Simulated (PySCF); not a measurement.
**RaNH3Cl3: a changed input and its effect**

System: RaNH3Cl3 (Ra(Cl)3(NH3)-), charge −1.
Method of the first run: RKS PBE, Ra CRENBL with ECP78, Cl def2-SVP, N def2-SVP, H def2-SVP; non-relativistic Hamiltonian with a scalar-relativistic core potential; density fitting (PySCF 2.14.0).

Text and figures count atoms from 1; the logs count them from 0 in places.

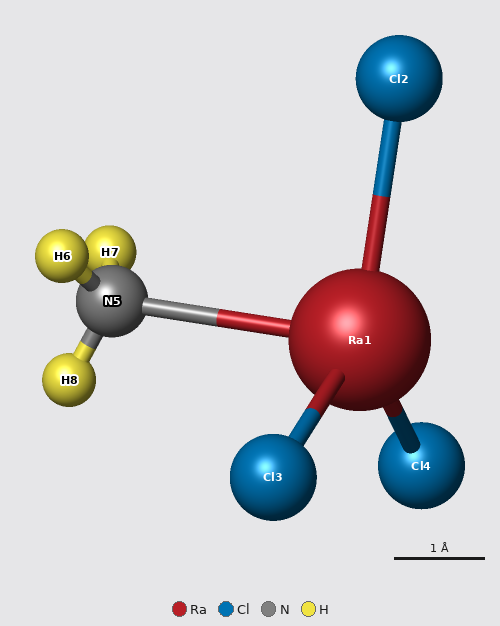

The input geometry (ball-and-stick view, seen at a tilt; atoms are numbered from 1 in the order of the input). Sticks mark near contacts.

Input, the first run:
```python
mol = gto.M(atom='''
Ra     0.12552    -0.12552     0.12552
Cl     1.36479     2.25305     1.36479
Cl    -2.25305    -1.36479     1.36479
Cl     1.36479    -1.36479    -2.25305
N     -1.57564     1.57564    -1.57564
H     -2.18120     2.18120    -1.02252
H     -1.02252     2.18120    -2.18120
H     -2.18120     1.02252    -2.18120''',
    basis={'Ra': 'CRENBL', 'Cl': 'def2-SVP', 'N': 'def2-SVP', 'H': 'def2-SVP'},
    ecp={'Ra': 'CRENBL'},
    charge=-1, spin=0)
mf = dft.RKS(mol, xc='PBE')
mf.grids.atom_grid = (75, 302)  # f atoms: at least (60, 302), unpruned
mf = mf.density_fit()  # Ra AutoAux, Cl def2-universal-JKFIT, N def2-universal-JKFIT, H def2-universal-JKFIT
mf.conv_tol = 1e-08; mf.max_cycle = 55
mf.kernel(dm0)
```

The script is an equivalent of the set-up of the self-consistent field. The run itself was carried out by a driver, which started from the orbitals of the step before it where there was one and computed the further properties.

Launched with:
```bash
OMP_NUM_THREADS=2 python <driver script>
```

Hardware: 2 threads of Arm Neoverse V1, 24 GiB of memory available, shared host.

Output (the first run):
```
init E= -1460.47648892137
  HOMO = -0.0644545993476176  LUMO = 0.0611066252582247  gap/eV = 3.41669
cycle= 1 E= -1460.47919249862  delta_E= -0.0027  |g|= 0.0438  |ddm|= 0.864
  HOMO = -0.0758739361039614  LUMO = 0.0608263471316592  gap/eV = 3.71980
cycle= 2 E= -1460.47840302349  delta_E= 0.000789  |g|= 0.0669  |ddm|= 0.694
  HOMO = -0.0701138162102965  LUMO = 0.0602898913230984  gap/eV = 3.54847
cycle= 3 E= -1460.47986119305  delta_E= -0.00146  |g|= 0.00168  |ddm|= 0.38
  HOMO = -0.0701614419171692  LUMO = 0.0602756384199785  gap/eV = 3.54937
cycle= 4 E= -1460.47986234198  delta_E= -1.15e-06  |g|= 0.000699  |ddm|= 0.0171
  HOMO = -0.0701213393872251  LUMO = 0.0602556870249023  gap/eV = 3.54774
cycle= 5 E= -1460.47986243277  delta_E= -9.08e-08  |g|= 0.00038  |ddm|= 0.00187
  HOMO = -0.0701129667951274  LUMO = 0.0602665680184074  gap/eV = 3.54781
cycle= 6 E= -1460.47986246458  delta_E= -3.18e-08  |g|= 5.12e-05  |ddm|= 0.00055
  HOMO = -0.0701159694585637  LUMO = 0.0602667955366977  gap/eV = 3.54790
cycle= 7 E= -1460.47986246526  delta_E= -6.86e-10  |g|= 7.65e-06  |ddm|= 7.93e-05
  HOMO = -0.0701172850116054  LUMO = 0.0602668938197033  gap/eV = 3.54793
Extra cycle  E= -1460.47986246525  delta_E= 1.14e-11  |g|= 1.04e-05  |ddm|= 0.000109
converged SCF energy = -1460.47986246525
```

For the second run the input was changed thus:
```diff
-mf = dft.RKS(mol, xc='PBE')
+mf = dft.RKS(mol, xc='PBE0')
-mf.conv_tol = 1e-08; mf.max_cycle = 55
+mf.conv_tol = 1e-09; mf.max_cycle = 55
```

What does this change do to the results?

The total energies belong to different methods, so their difference says nothing on which is more stable or more accurate. The largest force goes from 0.451 to 0.050 eV/Å. The HOMO goes from −1.91 to −3.24 eV. The LUMO goes from 1.64 to 2.26 eV. The functional changes from PBE to PBE0. Exact exchange removes part of the self-interaction error of semilocal functionals, which pushes filled and empty levels apart. The SCF takes 4 iterations against 7. On the same kind of shared host the second run took about 3.1 times as long.

Output (the second run):
```
init E= -1460.60042450334
  HOMO = -0.119074391534094  LUMO = 0.0831704281161093  gap/eV = 5.50336
cycle= 1 E= -1460.60042513771  delta_E= -6.34e-07  |g|= 0.000202  |ddm|= 0.00311
  HOMO = -0.119133542744088  LUMO = 0.0831709379348751  gap/eV = 5.50499
cycle= 2 E= -1460.60042514466  delta_E= -6.95e-09  |g|= 0.000144  |ddm|= 0.000733
  HOMO = -0.119111807512875  LUMO = 0.0831696776642097  gap/eV = 5.50436
cycle= 3 E= -1460.60042515003  delta_E= -5.37e-09  |g|= 2.15e-05  |ddm|= 0.000487
  HOMO = -0.119114155313472  LUMO = 0.0831701896575971  gap/eV = 5.50444
cycle= 4 E= -1460.60042515015  delta_E= -1.21e-10  |g|= 8.85e-06  |ddm|= 0.000174
  HOMO = -0.119113553952515  LUMO = 0.0831698322723566  gap/eV = 5.50441
Extra cycle  E= -1460.60042515016  delta_E= -1.82e-12  |g|= 8.16e-06  |ddm|= 9.02e-05
converged SCF energy = -1460.60042515016
```

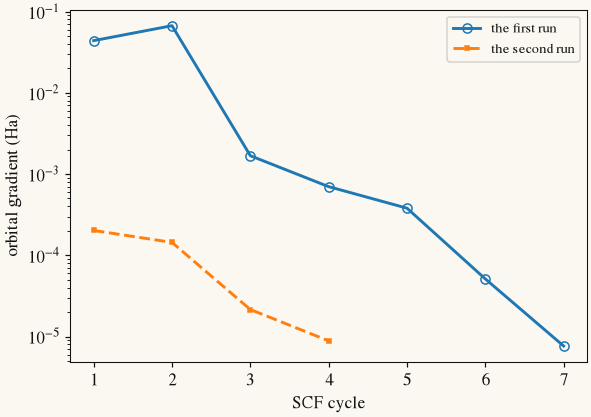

Convergence of the two runs: orbital gradient against the SCF cycle. The first run takes 7 cycles in all, and the second run takes 4.

The two runs side by side:

```tsv
quantity	the first run	the second run
outcome	converged	converged
total energy (hartree)	−1460.479862	−1460.600425
HOMO (eV)	−1.91	−3.24
LUMO (eV)	1.64	2.26
largest force (eV/Å)	0.451	0.050
SCF iterations	7	4
basis functions	123	123
wall time (shared host)	6.9 s	21 s
```
